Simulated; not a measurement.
**Molecular dynamics, with input and output: GeH2SF4 (part 1 of 3)**

- system: GeH2SF4
- method: RKS BLYP-D4/def2-SVP

It belongs to a series of runs on one base structure; here: dynamics from the highest image of the converged band. Figures and captions count atoms from 1; the log counts them from 0 in places.

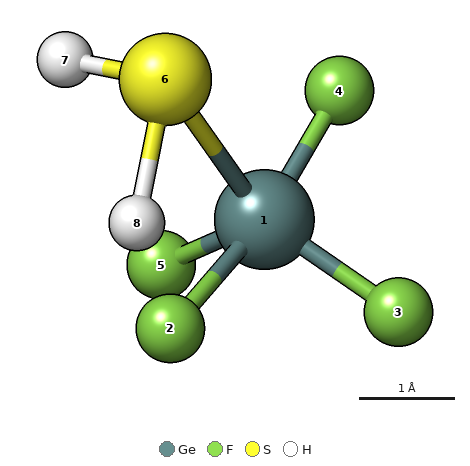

**Figure 1.** The starting structure (ball-and-stick view, seen at a tilt; atoms are numbered from 1 in the order of the input). Sticks mark near contacts. Bond lengths as drawn: F–Ge 1.74 to 1.97 Å, Ge–S 2.48 Å and H–S 1.37 to 1.55 Å.

### Key numbers

| quantity | value |
| --- | --- |
| outcome | finished |
| mean temperature over the second half | 668 K |
| trajectory | 200 steps, 100 fs |
| ensemble | nve |
| temperature in the input | 100.0 K |
| time step | 0.5 fs |
| potential energy (last step) | −78238.8176 eV |
| mean-field energy (last step) | −78238.4165 eV |
| largest force (length of the vector) (last step) | 2.016 eV/Å |
| hardware | 4 threads of Intel Xeon @ 2.90GHz (Ice Lake), 12 GiB of memory available, shared host |
| wall time | 3.9 min (CPU time 14 min) |
| peak memory | 0.2 GiB |

### Remarks

So short a trajectory is not equilibrated.

### The input
```yaml
crystal:
  periodic: [false, false, false]
  atoms:
    - { symbol: Ge, position_ang: [-0.262098, 0.03492, -0.08395] }
    - { symbol: F, position_ang: [-0.144728, -0.910601, 1.637512] }
    - { symbol: F, position_ang: [1.290833, 0.744975, 0.251106] }
    - { symbol: F, position_ang: [-0.741756, 1.090943, -1.405808] }
    - { symbol: F, position_ang: [-0.311639, -1.496647, -0.91308] }
    - { symbol: S, position_ang: [-2.32261, 0.544695, 1.190804] }
    - { symbol: H, position_ang: [-2.969467, -0.463672, 0.53245] }
    - { symbol: H, position_ang: [-1.329534, -0.417413, 1.884966] }
basis:
  gaussian: { orbitals: def2-SVP }
hamiltonian:
  xc: blyp
  dispersion: d4
md:
  timestep: 0.5
  n_steps: 200
  ensemble: nve
  temperature: 100.0
  initial_velocities: maxwell_boltzmann
  seed: 5510
```

Command:
```bash
dft run input.yaml --threads 4 --pin off --max-ram 5120MiB --backend cpu --events-out ev --progress --plain --runs-dir out
```

### The program's output
```
Engine: dft, x86_64-unknown-linux-gnu
Functional definition: BLYP
  parameter beta = 0.0042
  parameter a = 0.04918
  parameter b = 0.132
  parameter c = 0.2533
  parameter d = 0.349
  exchange = b88_x(beta = beta)
  correlation = lyp_c(a = a, b = b, c = c, d = d)
1264 factors; their error is unknown
mean field evaluation 1: about -78230.3562 eV, gradient 7.1e1 eV
mean field evaluation 2: about -78191.0246 eV, gradient 1.7e2 eV
mean field evaluation 4: about -78237.6556 eV, gradient 1.4e1 eV
mean field evaluation 8: about -78238.0163 eV, gradient 2.5e-1 eV
mean field evaluation 16: about -78237.9278 eV, gradient 3.9e-4 eV
mean field -78237.92783394 eV, -2875.1908163251 hartree, gradient 1.4e-5 eV, S^2 0.000000; 0 other end points of the search recorded, 0 dependent functions left out
the calculation of the forces begins
reference -78237.92812023 eV, -2875.1908268461 hartree; 43, 43 occupied and 73, 73 virtual orbitals, 1264 factors
md step     0: t =     0.00 fs  T =   100.0 K  F+E_penalty+E_count = -78238.33494539 eV  E_kin = 0.077556 eV  conserved = -78238.25738939 eV  (29 SCF iters)
these checks for a lower state are left out or cut short: starts, cluster_reference, orbital_swaps, neighbouring_geometries, increment
1264 factors; their error is unknown
mean field -78237.92733799 eV, -2875.1907980992 hartree, gradient 2.2e-5 eV, S^2 0.000000; 0 other end points of the search recorded, 0 dependent functions left out
the calculation of the forces begins
reference -78237.92762425 eV, -2875.1908086193 hartree; 43, 43 occupied and 73, 73 virtual orbitals, 1264 factors
md step     1: t =     0.50 fs  T =    99.4 K  F+E_penalty+E_count = -78238.33451427 eV  E_kin = 0.077127 eV  conserved = -78238.25738743 eV  (31 SCF iters)
[... from here on the SCF iterations and repeated set-up lines of each step are left out, up to the last step ...]
md step     2: t =     1.00 fs  T =    97.9 K  F+E_penalty+E_count = -78238.33332301 eV  E_kin = 0.075940 eV  conserved = -78238.25738281 eV  (31 SCF iters)
md step     3: t =     1.50 fs  T =    95.5 K  F+E_penalty+E_count = -78238.33144359 eV  E_kin = 0.074068 eV  conserved = -78238.25737602 eV  (31 SCF iters)
md step     4: t =     2.00 fs  T =    92.3 K  F+E_penalty+E_count = -78238.32898225 eV  E_kin = 0.071614 eV  conserved = -78238.25736785 eV  (31 SCF iters)
md step     5: t =     2.50 fs  T =    88.6 K  F+E_penalty+E_count = -78238.32606760 eV  E_kin = 0.068709 eV  conserved = -78238.25735909 eV  (30 SCF iters)
md step     6: t =     3.00 fs  T =    84.4 K  F+E_penalty+E_count = -78238.32283726 eV  E_kin = 0.065487 eV  conserved = -78238.25734985 eV  (31 SCF iters)
md step     7: t =     3.50 fs  T =    80.1 K  F+E_penalty+E_count = -78238.31942860 eV  E_kin = 0.062087 eV  conserved = -78238.25734207 eV  (30 SCF iters)
md step     8: t =     4.00 fs  T =    75.6 K  F+E_penalty+E_count = -78238.31596506 eV  E_kin = 0.058630 eV  conserved = -78238.25733517 eV  (31 SCF iters)
md step     9: t =     4.50 fs  T =    71.2 K  F+E_penalty+E_count = -78238.31255424 eV  E_kin = 0.055225 eV  conserved = -78238.25732972 eV  (31 SCF iters)
md step    10: t =     5.00 fs  T =    67.0 K  F+E_penalty+E_count = -78238.30928416 eV  E_kin = 0.051958 eV  conserved = -78238.25732617 eV  (24 SCF iters)
md step    11: t =     5.50 fs  T =    63.0 K  F+E_penalty+E_count = -78238.30622167 eV  E_kin = 0.048899 eV  conserved = -78238.25732306 eV  (24 SCF iters)
md step    12: t =     6.00 fs  T =    59.4 K  F+E_penalty+E_count = -78238.30341819 eV  E_kin = 0.046097 eV  conserved = -78238.25732116 eV  (25 SCF iters)
md step    13: t =     6.50 fs  T =    56.2 K  F+E_penalty+E_count = -78238.30090776 eV  E_kin = 0.043588 eV  conserved = -78238.25732000 eV  (25 SCF iters)
md step    14: t =     7.00 fs  T =    53.4 K  F+E_penalty+E_count = -78238.29870990 eV  E_kin = 0.041390 eV  conserved = -78238.25731979 eV  (25 SCF iters)
md step    15: t =     7.50 fs  T =    50.9 K  F+E_penalty+E_count = -78238.29682855 eV  E_kin = 0.039508 eV  conserved = -78238.25732072 eV  (25 SCF iters)
md step    16: t =     8.00 fs  T =    48.9 K  F+E_penalty+E_count = -78238.29525033 eV  E_kin = 0.037928 eV  conserved = -78238.25732195 eV  (25 SCF iters)
md step    17: t =     8.50 fs  T =    47.2 K  F+E_penalty+E_count = -78238.29394693 eV  E_kin = 0.036622 eV  conserved = -78238.25732493 eV  (25 SCF iters)
md step    18: t =     9.00 fs  T =    45.8 K  F+E_penalty+E_count = -78238.29287078 eV  E_kin = 0.035542 eV  conserved = -78238.25732874 eV  (25 SCF iters)
md step    19: t =     9.50 fs  T =    44.6 K  F+E_penalty+E_count = -78238.29196041 eV  E_kin = 0.034627 eV  conserved = -78238.25733335 eV  (24 SCF iters)
md step    20: t =    10.00 fs  T =    43.6 K  F+E_penalty+E_count = -78238.29114379 eV  E_kin = 0.033806 eV  conserved = -78238.25733815 eV  (24 SCF iters)
md step    21: t =    10.50 fs  T =    42.6 K  F+E_penalty+E_count = -78238.29034601 eV  E_kin = 0.033003 eV  conserved = -78238.25734257 eV  (30 SCF iters)
md step    22: t =    11.00 fs  T =    41.5 K  F+E_penalty+E_count = -78238.28949851 eV  E_kin = 0.032153 eV  conserved = -78238.25734593 eV  (31 SCF iters)
md step    23: t =    11.50 fs  T =    40.2 K  F+E_penalty+E_count = -78238.28854937 eV  E_kin = 0.031202 eV  conserved = -78238.25734763 eV  (31 SCF iters)
md step    24: t =    12.00 fs  T =    38.8 K  F+E_penalty+E_count = -78238.28747311 eV  E_kin = 0.030126 eV  conserved = -78238.25734718 eV  (31 SCF iters)
md step    25: t =    12.50 fs  T =    37.3 K  F+E_penalty+E_count = -78238.28627853 eV  E_kin = 0.028934 eV  conserved = -78238.25734471 eV  (25 SCF iters)
md step    26: t =    13.00 fs  T =    35.7 K  F+E_penalty+E_count = -78238.28501095 eV  E_kin = 0.027671 eV  conserved = -78238.25733960 eV  (24 SCF iters)
md step    27: t =    13.50 fs  T =    34.1 K  F+E_penalty+E_count = -78238.28375262 eV  E_kin = 0.026420 eV  conserved = -78238.25733266 eV  (24 SCF iters)
md step    28: t =    14.00 fs  T =    32.6 K  F+E_penalty+E_count = -78238.28261414 eV  E_kin = 0.025289 eV  conserved = -78238.25732471 eV  (23 SCF iters)
md step    29: t =    14.50 fs  T =    31.5 K  F+E_penalty+E_count = -78238.28172215 eV  E_kin = 0.024405 eV  conserved = -78238.25731668 eV  (24 SCF iters)
md step    30: t =    15.00 fs  T =    30.8 K  F+E_penalty+E_count = -78238.28120338 eV  E_kin = 0.023894 eV  conserved = -78238.25730979 eV  (24 SCF iters)
md step    31: t =    15.50 fs  T =    30.8 K  F+E_penalty+E_count = -78238.28116642 eV  E_kin = 0.023862 eV  conserved = -78238.25730431 eV  (23 SCF iters)
md step    32: t =    16.00 fs  T =    31.4 K  F+E_penalty+E_count = -78238.28168889 eV  E_kin = 0.024387 eV  conserved = -78238.25730229 eV  (24 SCF iters)
md step    33: t =    16.50 fs  T =    32.9 K  F+E_penalty+E_count = -78238.28280226 eV  E_kin = 0.025499 eV  conserved = -78238.25730336 eV  (24 SCF iters)
md step    34: t =    17.00 fs  T =    35.0 K  F+E_penalty+E_count = -78238.28448972 eV  E_kin = 0.027182 eV  conserved = -78238.25730731 eV  (24 SCF iters)
md step    35: t =    17.50 fs  T =    37.9 K  F+E_penalty+E_count = -78238.28668803 eV  E_kin = 0.029374 eV  conserved = -78238.25731368 eV  (25 SCF iters)
md step    36: t =    18.00 fs  T =    41.2 K  F+E_penalty+E_count = -78238.28929574 eV  E_kin = 0.031974 eV  conserved = -78238.25732159 eV  (31 SCF iters)
md step    37: t =    18.50 fs  T =    44.9 K  F+E_penalty+E_count = -78238.29218651 eV  E_kin = 0.034856 eV  conserved = -78238.25733008 eV  (31 SCF iters)
md step    38: t =    19.00 fs  T =    48.8 K  F+E_penalty+E_count = -78238.29522349 eV  E_kin = 0.037886 eV  conserved = -78238.25733799 eV  (30 SCF iters)
md step    39: t =    19.50 fs  T =    52.8 K  F+E_penalty+E_count = -78238.29827457 eV  E_kin = 0.040929 eV  conserved = -78238.25734516 eV  (30 SCF iters)
md step    40: t =    20.00 fs  T =    56.6 K  F+E_penalty+E_count = -78238.30122185 eV  E_kin = 0.043871 eV  conserved = -78238.25735085 eV  (30 SCF iters)
md step    41: t =    20.50 fs  T =    60.1 K  F+E_penalty+E_count = -78238.30397005 eV  E_kin = 0.046615 eV  conserved = -78238.25735490 eV  (30 SCF iters)
md step    42: t =    21.00 fs  T =    63.3 K  F+E_penalty+E_count = -78238.30644987 eV  E_kin = 0.049092 eV  conserved = -78238.25735803 eV  (30 SCF iters)
md step    43: t =    21.50 fs  T =    66.1 K  F+E_penalty+E_count = -78238.30861509 eV  E_kin = 0.051255 eV  conserved = -78238.25735966 eV  (30 SCF iters)
md step    44: t =    22.00 fs  T =    68.4 K  F+E_penalty+E_count = -78238.31044108 eV  E_kin = 0.053082 eV  conserved = -78238.25735944 eV  (30 SCF iters)
md step    45: t =    22.50 fs  T =    70.4 K  F+E_penalty+E_count = -78238.31192178 eV  E_kin = 0.054563 eV  conserved = -78238.25735863 eV  (30 SCF iters)
md step    46: t =    23.00 fs  T =    71.8 K  F+E_penalty+E_count = -78238.31306258 eV  E_kin = 0.055705 eV  conserved = -78238.25735712 eV  (31 SCF iters)
md step    47: t =    23.50 fs  T =    72.9 K  F+E_penalty+E_count = -78238.31387909 eV  E_kin = 0.056524 eV  conserved = -78238.25735526 eV  (30 SCF iters)
md step    48: t =    24.00 fs  T =    73.5 K  F+E_penalty+E_count = -78238.31439449 eV  E_kin = 0.057042 eV  conserved = -78238.25735296 eV  (30 SCF iters)
md step    49: t =    24.50 fs  T =    73.9 K  F+E_penalty+E_count = -78238.31463995 eV  E_kin = 0.057290 eV  conserved = -78238.25735015 eV  (31 SCF iters)
md step    50: t =    25.00 fs  T =    73.9 K  F+E_penalty+E_count = -78238.31465543 eV  E_kin = 0.057309 eV  conserved = -78238.25734677 eV  (30 SCF iters)
md step    51: t =    25.50 fs  T =    73.7 K  F+E_penalty+E_count = -78238.31449078 eV  E_kin = 0.057148 eV  conserved = -78238.25734284 eV  (31 SCF iters)
md step    52: t =    26.00 fs  T =    73.3 K  F+E_penalty+E_count = -78238.31420581 eV  E_kin = 0.056867 eV  conserved = -78238.25733850 eV  (30 SCF iters)
md step    53: t =    26.50 fs  T =    72.9 K  F+E_penalty+E_count = -78238.31386842 eV  E_kin = 0.056534 eV  conserved = -78238.25733402 eV  (30 SCF iters)
md step    54: t =    27.00 fs  T =    72.5 K  F+E_penalty+E_count = -78238.31355035 eV  E_kin = 0.056220 eV  conserved = -78238.25732986 eV  (30 SCF iters)
md step    55: t =    27.50 fs  T =    72.2 K  F+E_penalty+E_count = -78238.31332018 eV  E_kin = 0.055994 eV  conserved = -78238.25732660 eV  (31 SCF iters)
md step    56: t =    28.00 fs  T =    72.1 K  F+E_penalty+E_count = -78238.31323431 eV  E_kin = 0.055910 eV  conserved = -78238.25732458 eV  (31 SCF iters)
md step    57: t =    28.50 fs  T =    72.2 K  F+E_penalty+E_count = -78238.31332882 eV  E_kin = 0.056004 eV  conserved = -78238.25732491 eV  (30 SCF iters)
md step    58: t =    29.00 fs  T =    72.6 K  F+E_penalty+E_count = -78238.31360907 eV  E_kin = 0.056282 eV  conserved = -78238.25732698 eV  (29 SCF iters)
md step    59: t =    29.50 fs  T =    73.1 K  F+E_penalty+E_count = -78238.31404914 eV  E_kin = 0.056717 eV  conserved = -78238.25733215 eV  (29 SCF iters)
md step    60: t =    30.00 fs  T =    73.8 K  F+E_penalty+E_count = -78238.31458777 eV  E_kin = 0.057248 eV  conserved = -78238.25733944 eV  (29 SCF iters)
md step    61: t =    30.50 fs  T =    74.5 K  F+E_penalty+E_count = -78238.31513678 eV  E_kin = 0.057789 eV  conserved = -78238.25734807 eV  (30 SCF iters)
md step    62: t =    31.00 fs  T =    75.1 K  F+E_penalty+E_count = -78238.31559280 eV  E_kin = 0.058236 eV  conserved = -78238.25735697 eV  (29 SCF iters)
md step    63: t =    31.50 fs  T =    75.4 K  F+E_penalty+E_count = -78238.31585492 eV  E_kin = 0.058490 eV  conserved = -78238.25736461 eV  (29 SCF iters)
md step    64: t =    32.00 fs  T =    75.4 K  F+E_penalty+E_count = -78238.31584787 eV  E_kin = 0.058479 eV  conserved = -78238.25736936 eV  (30 SCF iters)
md step    65: t =    32.50 fs  T =    75.0 K  F+E_penalty+E_count = -78238.31554765 eV  E_kin = 0.058178 eV  conserved = -78238.25736935 eV  (30 SCF iters)
md step    66: t =    33.00 fs  T =    74.3 K  F+E_penalty+E_count = -78238.31500812 eV  E_kin = 0.057645 eV  conserved = -78238.25736295 eV  (30 SCF iters)
md step    67: t =    33.50 fs  T =    73.5 K  F+E_penalty+E_count = -78238.31438307 eV  E_kin = 0.057034 eV  conserved = -78238.25734931 eV  (29 SCF iters)
md step    68: t =    34.00 fs  T =    73.0 K  F+E_penalty+E_count = -78238.31393629 eV  E_kin = 0.056607 eV  conserved = -78238.25732885 eV  (30 SCF iters)
md step    69: t =    34.50 fs  T =    73.1 K  F+E_penalty+E_count = -78238.31403143 eV  E_kin = 0.056728 eV  conserved = -78238.25730375 eV  (29 SCF iters)
md step    70: t =    35.00 fs  T =    74.5 K  F+E_penalty+E_count = -78238.31509390 eV  E_kin = 0.057816 eV  conserved = -78238.25727825 eV  (30 SCF iters)
md step    71: t =    35.50 fs  T =    77.7 K  F+E_penalty+E_count = -78238.31754342 eV  E_kin = 0.060286 eV  conserved = -78238.25725789 eV  (29 SCF iters)
md step    72: t =    36.00 fs  T =    83.1 K  F+E_penalty+E_count = -78238.32170709 eV  E_kin = 0.064459 eV  conserved = -78238.25724848 eV  (30 SCF iters)
md step    73: t =    36.50 fs  T =    90.9 K  F+E_penalty+E_count = -78238.32773356 eV  E_kin = 0.070480 eV  conserved = -78238.25725379 eV  (31 SCF iters)
md step    74: t =    37.00 fs  T =   100.9 K  F+E_penalty+E_count = -78238.33553708 eV  E_kin = 0.078263 eV  conserved = -78238.25727421 eV  (24 SCF iters)
md step    75: t =    37.50 fs  T =   112.8 K  F+E_penalty+E_count = -78238.34479336 eV  E_kin = 0.087487 eV  conserved = -78238.25730634 eV  (30 SCF iters)
md step    76: t =    38.00 fs  T =   125.9 K  F+E_penalty+E_count = -78238.35499353 eV  E_kin = 0.097650 eV  conserved = -78238.25734393 eV  (30 SCF iters)
md step    77: t =    38.50 fs  T =   139.5 K  F+E_penalty+E_count = -78238.36554205 eV  E_kin = 0.108162 eV  conserved = -78238.25737979 eV  (31 SCF iters)
md step    78: t =    39.00 fs  T =   152.7 K  F+E_penalty+E_count = -78238.37586940 eV  E_kin = 0.118462 eV  conserved = -78238.25740739 eV  (30 SCF iters)
md step    79: t =    39.50 fs  T =   165.2 K  F+E_penalty+E_count = -78238.38553066 eV  E_kin = 0.128108 eV  conserved = -78238.25742298 eV  (30 SCF iters)
md step    80: t =    40.00 fs  T =   176.4 K  F+E_penalty+E_count = -78238.39426671 eV  E_kin = 0.136841 eV  conserved = -78238.25742556 eV  (31 SCF iters)
md step    81: t =    40.50 fs  T =   186.5 K  F+E_penalty+E_count = -78238.40202368 eV  E_kin = 0.144607 eV  conserved = -78238.25741709 eV  (31 SCF iters)
md step    82: t =    41.00 fs  T =   195.4 K  F+E_penalty+E_count = -78238.40893249 eV  E_kin = 0.151533 eV  conserved = -78238.25739909 eV  (30 SCF iters)
md step    83: t =    41.50 fs  T =   203.6 K  F+E_penalty+E_count = -78238.41527057 eV  E_kin = 0.157895 eV  conserved = -78238.25737569 eV  (29 SCF iters)
md step    84: t =    42.00 fs  T =   211.5 K  F+E_penalty+E_count = -78238.42140535 eV  E_kin = 0.164056 eV  conserved = -78238.25734980 eV  (30 SCF iters)
md step    85: t =    42.50 fs  T =   219.7 K  F+E_penalty+E_count = -78238.42774222 eV  E_kin = 0.170417 eV  conserved = -78238.25732489 eV  (30 SCF iters)
md step    86: t =    43.00 fs  T =   228.7 K  F+E_penalty+E_count = -78238.43467338 eV  E_kin = 0.177370 eV  conserved = -78238.25730359 eV  (30 SCF iters)
md step    87: t =    43.50 fs  T =   238.9 K  F+E_penalty+E_count = -78238.44253452 eV  E_kin = 0.185246 eV  conserved = -78238.25728829 eV  (30 SCF iters)
md step    88: t =    44.00 fs  T =   250.5 K  F+E_penalty+E_count = -78238.45156513 eV  E_kin = 0.194284 eV  conserved = -78238.25728129 eV  (30 SCF iters)
md step    89: t =    44.50 fs  T =   263.8 K  F+E_penalty+E_count = -78238.46187125 eV  E_kin = 0.204585 eV  conserved = -78238.25728600 eV  (30 SCF iters)
md step    90: t =    45.00 fs  T =   278.6 K  F+E_penalty+E_count = -78238.47338465 eV  E_kin = 0.216081 eV  conserved = -78238.25730393 eV  (30 SCF iters)
md step    91: t =    45.50 fs  T =   294.6 K  F+E_penalty+E_count = -78238.48583075 eV  E_kin = 0.228493 eV  conserved = -78238.25733745 eV  (29 SCF iters)
```
